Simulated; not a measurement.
# Superlattices: AlGaAs2 by DFT and G0W0, part 4 of 4

How does the period move the gap in AlGaAs2, and do the levels of theory agree on it?

PBEsol, HSE06 and G0W0, plane waves, PAW. Known limits of the many-body steps: not at the basis limit; no spin-orbit coupling; coarse k mesh.

So far. Step 16 (AlGaAs2, (GaAs)4(AlAs)4 along [001]: HSE06): The gap stands +0.87 eV against PBEsol. Step 17 (AlGaAs2, (GaAs)4(AlAs)4 along [001]: PBEsol+SOC): The gap stands −0.10 eV against PBEsol.

The structure was built from a prototype and need not be the compound's stable phase.

### 18. AlGaAs2, (GaAs)6(AlAs)6 along [001]: PBEsol

This step: DFT, PBEsol, plane waves, PAW.

File input.yaml:

```yaml
crystal:
  lattice:
    - [4.0116188033, 0.0, 0.0]
    - [0.0, 4.011633676, 0.0]
    - [0.0, 0.0, 33.9277027483]
  atoms:
    - { symbol: Ga, position: [0.0, 0.0, 0.0211749876] }
    - { symbol: As, position: [0.5, 0.0, 0.0627182764] }
    - { symbol: Ga, position: [0.5, 0.5, 0.1042460559] }
    - { symbol: As, position: [0.0, 0.5, 0.1457872286] }
    - { symbol: Ga, position: [0.0, 0.0, 0.187333534] }
    - { symbol: As, position: [0.5, 0.0, 0.2288788013] }
    - { symbol: Ga, position: [0.5, 0.5, 0.270423839] }
    - { symbol: As, position: [0.0, 0.5, 0.3119703057] }
    - { symbol: Ga, position: [0.0, 0.0, 0.3535113197] }
    - { symbol: As, position: [0.5, 0.0, 0.3950395134] }
    - { symbol: Ga, position: [0.5, 0.5, 0.4365828825] }
    - { symbol: As, position: [0.0, 0.5, 0.4782742975] }
    - { symbol: Al, position: [0.0, 0.0, 0.5199271283] }
    - { symbol: As, position: [0.5, 0.0, 0.5617091326] }
    - { symbol: Al, position: [0.5, 0.5, 0.603501562] }
    - { symbol: As, position: [0.0, 0.5, 0.6452984153] }
    - { symbol: Al, position: [0.0, 0.0, 0.6870879323] }
    - { symbol: As, position: [0.5, 0.0, 0.7288794014] }
    - { symbol: Al, position: [0.5, 0.5, 0.7706706768] }
    - { symbol: As, position: [0.0, 0.5, 0.8124604153] }
    - { symbol: Al, position: [0.0, 0.0, 0.8542570572] }
    - { symbol: As, position: [0.5, 0.0, 0.8960495688] }
    - { symbol: Al, position: [0.5, 0.5, 0.9378311232] }
    - { symbol: As, position: [0.0, 0.5, 0.9794839008] }
kpoints:
  mp_grid: { grid: [6, 6, 2] }
  band_path:
    path:
      - [[0.0, 0.0, 0.0], [0.5, 0.0, 0.0], [0.5, 0.5, 0.0], [0.0, 0.5, 0.0], [0.0, 0.0, 0.0], [0.0, 0.0, 0.5], [0.5, 0.0, 0.5], [0.5, 0.5, 0.5], [0.0, 0.5, 0.5], [0.0, 0.0, 0.5]]
      - [[0.5, 0.0, 0.0], [0.5, 0.0, 0.5]]
      - [[0.0, 0.5, 0.0], [0.0, 0.5, 0.5]]
      - [[0.5, 0.5, 0.0], [0.5, 0.5, 0.5]]
    npoints: 10
hamiltonian:
  xc: pbesol
scf:
  occupations: { method: fermi_dirac, width: 0.02 }
  n_extra_bands: 12
output:
  eigenvalues: true
  forces: true
  stress: true
  write_density: true
  write_potential: true
  elf: true
  volumetric_format: npy
```

The run is started by

```
$ dft run input.yaml --threads 3 --pin off --max-ram 92160MiB --backend cuda --events-out ev --progress --plain --runs-dir out --devices 1 --max-vram 13GiB  # rebuilt from the run's record
```

Numbers of over 12 decimals in the logs are rounded to 6 here.

The log of the run:

```text
[...]
k-point 0: bands = [... 134 lower, 6.8337, 7.1334, 7.1930, 7.1930, 8.1330, 8.2842, 8.4708, 8.6684, ... 8 higher]
  k-point 1: bands = [... 134 lower, 6.9122, 6.9265, 7.1808, 7.1808, 8.2709, 8.2973, 8.5047, 8.6780, ... 8 higher]
  k-point 2: bands = [... 134 lower, 6.8009, 6.8132, 6.8557, 7.0982, 8.7619, 8.9347, 9.0142, 9.0267, ... 8 higher]
  k-point 19: bands = [... 134 lower, 4.6189, 4.6229, 4.6302, 4.6354, 8.3901, 8.4184, 8.7132, 8.7153, ... 8 higher]
[key lines of the parts left out:]
SCF converged after 9 iterations
Free energy (F): -83371.729050 eV
Fermi energy:    7.674631 eV
P = ⅓ Tr σ = 0.0074 GPa (0.074 kbar)
```

Wall time 21 s (1 × NVIDIA H100 80GB HBM3 (shared by 6 runs) with 3 threads of AMD EPYC 7R13 (Zen 3), shared host); peak memory 1.7 GiB.

This step gave:

| Item | Value |
| --- | --- |
| pressure | 0.007369 GPa |
| gap | 0.9400 eV |
| valence top at | Γ |
| conduction bottom at | Γ |
| least direct gap | 0.9400 eV |

The gap is direct, at Γ.

Electronic bands along the path, in eV, zero at the top of the highest nominally filled band:

```csv
point,band 135,band 136,band 137,band 138,band 139,band 140,band 141,band 142
Γ,-0.36,-0.06,0.00,0.00,0.94,1.09,1.28,1.48
X,-1.05,-1.05,-1.03,-1.03,1.25,1.28,1.88,1.89
S,-2.51,-2.51,-2.51,-2.51,1.16,1.18,1.72,1.76
Y,-1.05,-1.05,-1.03,-1.03,1.25,1.28,1.88,1.89
Γ,-0.36,-0.06,0.00,0.00,0.94,1.09,1.28,1.48
Z,-0.28,-0.27,-0.01,-0.01,1.08,1.10,1.31,1.49
U,-1.07,-1.06,-1.03,-1.03,1.30,1.33,1.71,1.71
R,-2.57,-2.57,-2.56,-2.56,1.20,1.23,1.52,1.52
T,-1.07,-1.06,-1.03,-1.03,1.30,1.33,1.71,1.71
Z,-0.28,-0.27,-0.01,-0.01,1.08,1.10,1.31,1.49
jump to X,-1.05,-1.05,-1.03,-1.03,1.25,1.28,1.88,1.89
U,-1.07,-1.06,-1.03,-1.03,1.30,1.33,1.71,1.71
jump to Y,-1.05,-1.05,-1.03,-1.03,1.25,1.28,1.88,1.89
T,-1.07,-1.06,-1.03,-1.03,1.30,1.33,1.71,1.71
jump to S,-2.51,-2.51,-2.51,-2.51,1.16,1.18,1.72,1.76
R,-2.57,-2.57,-2.56,-2.56,1.20,1.23,1.52,1.52
```

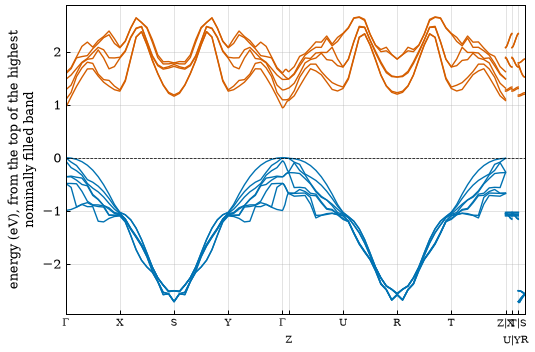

Electronic bands along the path; lines of filled and empty bands in two colours.

The cell holds 24 atoms: 6 Ga, 12 As and 6 Al. Cell: a = 4.012 Å, b = 4.012 Å, c = 33.928 Å, α = 90.0°, β = 90.0°, γ = 90.0°. It derives from GaAs. Regions: GaAs, 12 atoms (6 Ga and 6 As); AlAs, 12 atoms (6 Al and 6 As). The structure's axis is c.

The structure was relaxed with PBEsol.

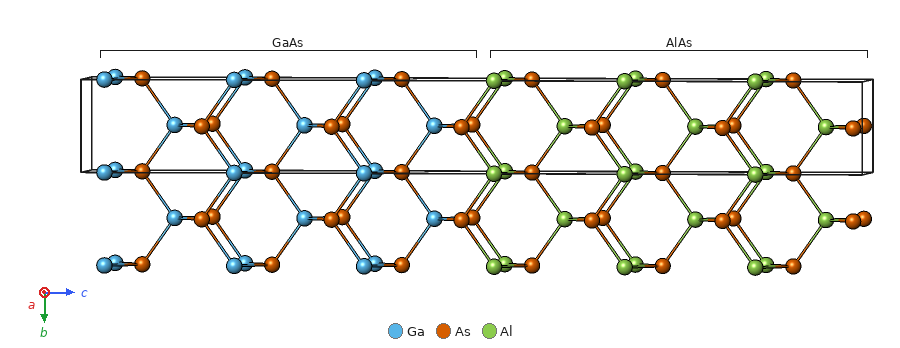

The cell of this member (gallium blue, arsenic orange, aluminium green). 1×2×1 cells are drawn. Some periodic images of atoms are drawn too.

### 19. AlGaAs2, (GaAs)6(AlAs)6 along [001]: G0W0

This step: G0W0 on PBEsol, plane waves, PAW.

input.yaml, the sections that differ from step 18:

```yaml
kpoints:
  mp_grid: { grid: [4, 4, 1] }
scf:
  occupations: { method: fixed }
gw:
  n_empty_bands: 1629
  ecut_chi: 120.0
  qp_bands: [v4, c4]
  qp_kpoints: band_edges
  screening: { model: contour_deformation }
# crystal, hamiltonian: as in step 18
# output: removed
```

The log of the run:

```text
[...]
GPUs: using 1 of 1 available (devices: 1).
[...]
GPU FFT provider: cuFFT
GPU libraries: cuBLAS 13.8.2, cuFFT 12.4.0, cuSOLVER 12.3.4
Crystal: 24 atoms, lattice volume = 546.003 Å³
Basis set: ecut = 420 eV, 10617 PW (Γ)
Bands: 166, of which v1, the nominal top of the filled ones, is band 138 counted from 1 (137 counted from 0)
Symmetry: 8 space group operations
[...]
k-points: 6 of 16
[...]
0   142      8.6806    -6.8522    -3.8021   -10.7323  0.7810     8.7587     8.7585  root
[...]
5   139      8.3489    -5.8271    -3.6459    -9.5604  0.7821     8.4365     8.4363  root
     5   140      8.3725    -5.8578    -3.6479    -9.5921  0.7821     8.4591     8.4589  root
     5   141      8.9157    -6.2470    -3.7646   -10.0963  0.7763     9.0004     9.0002  root
     5   142      8.9543    -6.3177    -3.7698   -10.1708  0.7767     9.0378     9.0375  root
[key lines of the parts left out:]
SCF converged after 8 iterations
Free energy (F): -83371.220486 eV
Fermi energy:    7.215206 eV
```

The job ended after 2.9 min (1 × NVIDIA H100 80GB HBM3 (shared by 6 runs) with 3 threads; peak memory 6.1 GiB; 4.5 min of CPU time).

This step gave:

* bands summed: 1767
* RPA ε∞ on this mesh (eigenvalues): 13.75, 18.91, 18.91
* plane waves in the screening matrix: 1609
* G0W0 gap on the mesh: 1.663 eV
* k of the valence top: 0, 0, 0
* k of the conduction bottom: 0, 0, 0
* starting gap on the mesh: 0.9283 eV
* least direct G0W0 gap on the computed points: 1.663 eV

The gap on the mesh goes from 0.93 eV to 1.66 eV, a correction of +0.73 eV, though a band edge has moved to another state.

### 20. AlGaAs2, (GaAs)6(AlAs)6 along [001]: HSE06

This step: DFT, HSE06, plane waves, PAW.

Edit input.yaml of step 19 so:

```diff
@@ -32,11 +32,19 @@
   mp_grid: { grid: [4, 4, 1] }
+  band_path:
+    path:
+      - [0.0, 0.0, 0.0]
+      - [0.5, 0.0, 0.0]
+      - [0.5, 0.5, 0.0]
+      - [0.0, 0.5, 0.0]
+      - [0.0, 0.0, 0.5]
+      - [0.5, 0.0, 0.5]
+      - [0.5, 0.5, 0.5]
+      - [0.0, 0.5, 0.5]
+    npoints: 1
 hamiltonian:
-  xc: pbesol
+  xc: hse06
 scf:
   occupations: { method: fixed }
-gw:
-  n_empty_bands: 1629
-  ecut_chi: 120.0
-  qp_bands: [v4, c4]
-  qp_kpoints: band_edges
-  screening: { model: contour_deformation }
+  n_extra_bands: 12
+output:
+  eigenvalues: true
```

The log of the run:

```text
[...]
GPUs: using 1 of 1 available (devices: 1).
[...]
GPU FFT provider: cuFFT
GPU libraries: cuBLAS 13.8.2, cuFFT 12.4.0, cuSOLVER 12.3.4
Crystal: 24 atoms, lattice volume = 546.003 Å³
Basis set: ecut = 420 eV, 10617 PW (Γ)
Bands: 150, of which v1, the nominal top of the filled ones, is band 138 counted from 1 (137 counted from 0)
Symmetry: 8 space group operations
[...]
k-points: 6 of 16
[...]
E sigma→0 (E₀):  -84227.112690 eV
Fermi energy:    6.891451 eV
[...]
--- Band table (eV; the first three rows and the last of 6) ---
  k-point 0: bands = [... 134 lower, 6.5103, 6.8613, 6.8915, 6.8915, 8.6863, 8.8045, 8.9036, 9.1004, ... 8 higher]
  k-point 1: bands = [... 134 lower, 6.1817, 6.2635, 6.3913, 6.6366, 9.4360, 9.5172, 9.5523, 9.7030, ... 8 higher]
  k-point 2: bands = [... 134 lower, 5.7668, 5.7723, 5.7763, 5.7774, 8.9897, 9.0115, 9.6111, 9.6278, ... 8 higher]
  k-point 5: bands = [... 134 lower, 4.1732, 4.1758, 4.1801, 4.1801, 8.7705, 8.7935, 9.3491, 9.3868, ... 8 higher]
[key lines of the parts left out:]
Free energy (F): -84227.112690 eV
```

Elapsed: 2.6 min, on 1 × NVIDIA H100 80GB HBM3 (shared by 6 runs) with 3 threads; peak memory 2.6 GiB.

This step gave:

```
gap                  : 1.795 eV
valence top at       : Γ
conduction bottom at : Γ
least direct gap     : 1.795 eV
```

The gap stands +0.85 eV against PBEsol.

### 21. AlGaAs2, (GaAs)6(AlAs)6 along [001]: PBEsol+SOC

This step: DFT, PBEsol with spin-orbit coupling, plane waves, PAW.

Edit input.yaml of step 20 so:

```diff
@@ -31,3 +31,3 @@
 kpoints:
-  mp_grid: { grid: [4, 4, 1] }
+  mp_grid: { grid: [6, 6, 2] }
   band_path:
@@ -44,7 +44,16 @@
 hamiltonian:
-  xc: hse06
+  xc: pbesol
 scf:
-  occupations: { method: fixed }
-  n_extra_bands: 12
+  occupations: { method: fermi_dirac, width: 0.02 }
+  n_extra_bands: 24
+magnetization:
+  noncollinear: true
+  spin_orbit: true
 output:
   eigenvalues: true
+  forces: true
+  stress: true
+  write_density: true
+  write_potential: true
+  elf: true
+  volumetric_format: npy
```

The log of the run:

```text
[...]
GPUs: using 1 of 1 available (devices: 1).
[...]
GPU FFT provider: cuFFT
GPU libraries: cuBLAS 13.8.2, cuFFT 12.4.0, cuSOLVER 12.3.4
Crystal: 24 atoms, lattice volume = 546.003 Å³
Basis set: ecut = 420 eV, 10617 PW (Γ), exchange–correlation on 54×54×480 points (8 copies of the dense FFT grid, shifted against one another)
[...]
k-point 0: bands = [... 272 lower, 7.2534, 7.2534, 7.2983, 7.2983, 8.1356, 8.1356, 8.2838, 8.2838, ... 20 higher]
  k-point 1: bands = [... 272 lower, 7.1505, 7.1505, 7.2851, 7.2851, 8.2703, 8.2703, 8.3016, 8.3016, ... 20 higher]
  k-point 2: bands = [... 272 lower, 6.9086, 6.9207, 7.1225, 7.1267, 8.7567, 8.7659, 8.9305, 8.9380, ... 20 higher]
  k-point 19: bands = [... 272 lower, 4.6824, 4.6824, 4.6845, 4.6845, 8.3893, 8.3893, 8.4177, 8.4177, ... 20 higher]
[key lines of the parts left out:]
SCF converged after 11 iterations
Magnetization: |M| = 0.0000 μB,  M = (+0.0000, +0.0000, +0.0000) μB
Free energy (F): -83373.646862 eV
Fermi energy:    7.721768 eV
P = ⅓ Tr σ = 0.0025 GPa (0.025 kbar)
```

The job ended after 27 s (1 × NVIDIA H100 80GB HBM3 (shared by 6 runs) with 3 threads; peak memory 4 GiB).

This step gave:

| Property | Result |
| --- | --- |
| pressure | 0.002523 GPa |
| gap | 0.8373 eV |
| valence top at | Γ |
| conduction bottom at | Γ |
| least direct gap | 0.8373 eV |

The gap stands −0.10 eV against PBEsol.

### 22. The series together

Gaps in eV; G0W0 is the gap on the mesh, lowered by the amount that the mesh misses the start's edges, a rough step that assumes the same correction there; * marks bindings not settled in the k mesh.

```csv
member,atoms,space group,PBEsol,HSE06,spin-orbit change,G0W0,exciton binding,GW time
"AlGaAs2, (GaAs)1(AlAs)1 along [001]",4,P-4m2,1.01,1.88,−0.10,1.77,-,23 s
"AlGaAs2, (GaAs)2(AlAs)2 along [001]",8,P-4m2,1.07,1.98,−0.10,1.86,-,60 s
"AlGaAs2, (GaAs)3(AlAs)3 along [001]",12,P-4m2,1.07,1.96,−0.10,1.80,-,2.4 min
"AlGaAs2, (GaAs)4(AlAs)4 along [001]",16,P-4m2,1.02,1.89,−0.10,1.75,-,5.4 min
"AlGaAs2, (GaAs)6(AlAs)6 along [001]",24,P-4m2,0.94,1.79,−0.10,1.66,-,2.9 min
```

Where the band-edge states of (GaAs)1(AlAs)1 along [001] lie (the cut between layers is rough, so equal layers can differ by a few per cent):

Share of the window's density in each layer, cut midway between layers. Edge layer shares, by row:

```csv
states,window from the valence top (eV),GaAs,AlAs
valence edge,-0.08 to 0,0.479,0.521
conduction edge,0.96 to 1.09,0.548,0.452
```

Where the band-edge states of (GaAs)2(AlAs)2 along [001] lie (the cut between layers is rough, so equal layers can differ by a few per cent):

Share of the window's density in each layer, cut midway between layers. Edge layer shares, by row:

```csv
states,window from the valence top (eV),GaAs,AlAs
valence edge,-0.08 to 0,0.531,0.469
conduction edge,1.02 to 1.15,0.513,0.487
```

Where the band-edge states of (GaAs)3(AlAs)3 along [001] lie (the cut between layers is rough, so equal layers can differ by a few per cent):

Share of the window's density in each layer, cut midway between layers. Edge layer shares, by row:

```csv
states,window from the valence top (eV),GaAs,AlAs
valence edge,-0.08 to 0,0.587,0.413
conduction edge,1.02 to 1.15,0.567,0.433
```

Where the band-edge states of (GaAs)4(AlAs)4 along [001] lie (the cut between layers is rough, so equal layers can differ by a few per cent):

Share of the window's density in each layer, cut midway between layers. Edge layer shares, by row:

```csv
states,window from the valence top (eV),GaAs,AlAs
valence edge,-0.08 to 0,0.718,0.282
conduction edge,0.97 to 1.1,0.544,0.456
```

Where the band-edge states of (GaAs)6(AlAs)6 along [001] lie (the cut between layers is rough, so equal layers can differ by a few per cent):

Share of the window's density in each layer, cut midway between layers. Edge layer shares, by row:

```csv
states,window from the valence top (eV),GaAs,AlAs
valence edge,-0.08 to 0,0.813,0.187
conduction edge,0.89 to 1.02,0.626,0.374
```

### 23. What came out

- AlGaAs2, (GaAs)1(AlAs)1 along [001]: PBEsol 1.01, HSE06 1.88, G0W0 1.77 eV
- AlGaAs2, (GaAs)2(AlAs)2 along [001]: PBEsol 1.07, HSE06 1.98, G0W0 1.86 eV
- AlGaAs2, (GaAs)3(AlAs)3 along [001]: PBEsol 1.07, HSE06 1.96, G0W0 1.80 eV
- AlGaAs2, (GaAs)4(AlAs)4 along [001]: PBEsol 1.02, HSE06 1.89, G0W0 1.75 eV
- AlGaAs2, (GaAs)6(AlAs)6 along [001]: PBEsol 0.94, HSE06 1.79, G0W0 1.66 eV

**Reading.** G0W0 lies −0.16 to −0.10 eV from HSE06 over the members, a nearly fixed distance. The G0W0 correction on the mesh lies between +0.73 and +0.80 eV for the least gap; direct gaps can shift otherwise. The structures are generated and relaxed with symmetry kept; the mixed members are model cells. Bands and cutoff are finite, so the gap is not at the basis limit. The miss can reach some tenths of an eV and take either sign; the mesh is an error of its own. For (GaAs)1(AlAs)1 along [001]: the 4×4×4 mesh is coarse for this cell (its supercell is 16 Å along the shortest edge). The RPA ε∞ on it, from the PBEsol start, is 17.21, 20.60 and 20.61; such meshes misread the long-range screening, most where the gap is narrow. The many-body steps are scalar-relativistic: spin-orbit coupling is not in them. For (GaAs)2(AlAs)2 along [001]: the 4×4×2 mesh is coarse for this cell (its supercell is 16 Å along the shortest edge). The RPA ε∞ on it, from the PBEsol start, is 17.23 and 19.85; such meshes misread the long-range screening, most where the gap is narrow. For (GaAs)3(AlAs)3 along [001]: the 4×4×2 mesh is coarse for this cell (its supercell is 16 Å along the shortest edge). The RPA ε∞ on it, from the PBEsol start, is 13.70 and 17.71; such meshes misread the long-range screening, most where the gap is narrow. For (GaAs)4(AlAs)4 along [001]: the 4×4×2 mesh is coarse for this cell (its supercell is 16 Å along the shortest edge). The RPA ε∞ on it, from the PBEsol start, is 12.93 and 17.37; such meshes misread the long-range screening, most where the gap is narrow. For (GaAs)6(AlAs)6 along [001]: the 4×4×1 mesh is coarse for this cell (its supercell is 16 Å along the shortest edge). The RPA ε∞ on it, from the PBEsol start, is 13.75 and 18.91; such meshes misread the long-range screening, most where the gap is narrow.

[Paths, hosts, dates, memory and timing lines, banners, echoed tables and standing remarks are left out of the program output.]

[Logs are printed without paths, hosts, clocks, repeated set-up lines and the standing remarks that a program may print on its own settings, such as how far it seeks lower states.]

[Runs of the session that timed out or met a known fault of the program may be left out.]

[Cells called generated may have been cut or substituted from an entry of the Crystallography Open Database or the Materials Project.]

[Hosts, paths, dates, database ids (printed as entryN), source tags and the programs' standing remarks are cut or masked in the printed files.]
